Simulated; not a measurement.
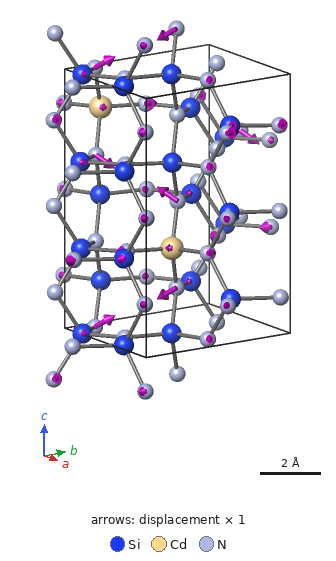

This is a relaxation of a defect cell of composition Si16Cd2N24. The starting structure is drawn; purple arrows show the displacements, at their true length.

The picture is a ball-and-stick view of the cell of the calculation (origin shifted), seen slightly off an axis.

The calculation used DFT, PBEsol, PAW, plane waves.

The input:
```yaml
crystal:
  lattice:
    - [7.624715, 0.000000, 0.000000]
    - [-3.812357, 6.603197, 0.000000]
    - [0.000000, 0.000000, 8.731299]
  atoms:
    - { symbol: Si, position: [0.171818, 0.768958, 0.082728] }
    - { symbol: Si, position: [0.175978, 0.771189, 0.419608] }
    - { symbol: Si, position: [0.181028, 0.772782, 0.750608] }
    - { symbol: Si, position: [0.231089, 0.402345, 0.081218] }
    - { symbol: Si, position: [0.231296, 0.406348, 0.749555] }
    - { symbol: Si, position: [0.599016, 0.827637, 0.085499] }
    - { symbol: Si, position: [0.590025, 0.825498, 0.416558] }
    - { symbol: Si, position: [0.591938, 0.827611, 0.746741] }
    - { symbol: Si, position: [0.826698, 0.234012, 0.253313] }
    - { symbol: Si, position: [0.824012, 0.232246, 0.582540] }
    - { symbol: Si, position: [0.827807, 0.230678, 0.917618] }
    - { symbol: Si, position: [0.771609, 0.597234, 0.246926] }
    - { symbol: Si, position: [0.767820, 0.593889, 0.588267] }
    - { symbol: Si, position: [0.403582, 0.167996, 0.248572] }
    - { symbol: Si, position: [0.411492, 0.177321, 0.585730] }
    - { symbol: Si, position: [0.404114, 0.172677, 0.913863] }
    - { symbol: Cd, position: [0.231723, 0.404411, 0.418694], spin: 0.2 }
    - { symbol: Cd, position: [0.766948, 0.597901, 0.915837], spin: 0.2 }
    - { symbol: N, position: [0.334383, 0.667135, 0.088499] }
    - { symbol: N, position: [0.334014, 0.659738, 0.418691], spin: 0.2 }
    - { symbol: N, position: [0.333882, 0.666314, 0.750416] }
    - { symbol: N, position: [0.665671, 0.332448, 0.252817] }
    - { symbol: N, position: [0.662129, 0.330562, 0.584674] }
    - { symbol: N, position: [0.672114, 0.337631, 0.917684], spin: 0.2 }
    - { symbol: N, position: [0.328766, 0.026771, 0.083266] }
    - { symbol: N, position: [0.323059, 0.028825, 0.413369] }
    - { symbol: N, position: [0.333420, 0.031915, 0.749897] }
    - { symbol: N, position: [0.972473, 0.304882, 0.082526] }
    - { symbol: N, position: [0.967874, 0.300607, 0.414043], spin: 0.2 }
    - { symbol: N, position: [0.969117, 0.295767, 0.750654] }
    - { symbol: N, position: [0.707063, 0.670874, 0.084289], spin: 0.2 }
    - { symbol: N, position: [0.701705, 0.671785, 0.416960] }
    - { symbol: N, position: [0.696806, 0.668950, 0.748922], spin: 0.2 }
    - { symbol: N, position: [0.669757, 0.965390, 0.254685] }
    - { symbol: N, position: [0.663813, 0.967771, 0.583856] }
    - { symbol: N, position: [0.670998, 0.970972, 0.918785] }
    - { symbol: N, position: [0.032994, 0.700730, 0.249402] }
    - { symbol: N, position: [0.027937, 0.699764, 0.584794] }
    - { symbol: N, position: [0.027814, 0.698980, 0.917122], spin: 0.2 }
    - { symbol: N, position: [0.304849, 0.332272, 0.248123], spin: 0.2 }
    - { symbol: N, position: [0.296673, 0.328729, 0.584372], spin: 0.2 }
    - { symbol: N, position: [0.302614, 0.330622, 0.915444] }
  symmetry: { detect: false }
kpoints:
  mp_grid: { grid: [1, 1, 1], shift: [0.25, 0.25, 0.25] }
hamiltonian:
  xc: pbesol
magnetization:
  spin_polarized: true
scf:
  occupations: { method: fermi_dirac, width: 0.01 }
relax:
  f_tol: 0.03
  max_steps: 80
  escape_saddle: false
  adjacent_minimum: "off"
output:
  forces: true
  eigenvalues: true
  populations: true
```

Run as
```bash
dft run in.yaml --threads 7 --pin off --max-ram 13300MiB --runs-dir r --events-out ev --progress --plain
```

Question: What did the optimiser do to the structure, and how much energy did it gain?

Answer: The energy falls by 14.652 eV per cell of the calculation in 15 geometry steps. Largest force component: 13 eV/Å at the start, 0.026 eV/Å at the end. The atom that moves furthest is N31 (0.89 Å roughly along [−3 −2 1]). By element the largest moves are N 0.89 Å, Si 0.34 Å, Cd 0.25 Å. The cell doesn't change. Some distances before and after: N31–N40 3.194 → 1.507 Å, Si4–N31 3.152 → 2.459 Å, Si13–N41 3.119 → 2.460 Å, Si12–N40 3.092 → 2.459 Å. New bonds form: N31–N40 (3.19 → 1.51 Å), N33–N41 (3.19 → 1.51 Å). Among the angles between lasting bonds that change: Si7–N20–Cd17 123.1° → 97.6°, Si15–N41–Cd17 123.1° → 100.1°, Si14–N40–Cd17 122.3° → 100.1°. The program noted that the starting moments weren't kept. The run may lie on a higher electronic state than the lowest, so the end point isn't shown to be the ground-state structure.

Limits of the set-up: the periodic images lie only 7.6 Å apart, so the values are limited by the cell's size.

The PBEsol relaxation behind this (42 atoms in its input) took 1.9 min of wall time on 7 threads of Arm Neoverse V2. The host was shared with other jobs. The program was a development build.
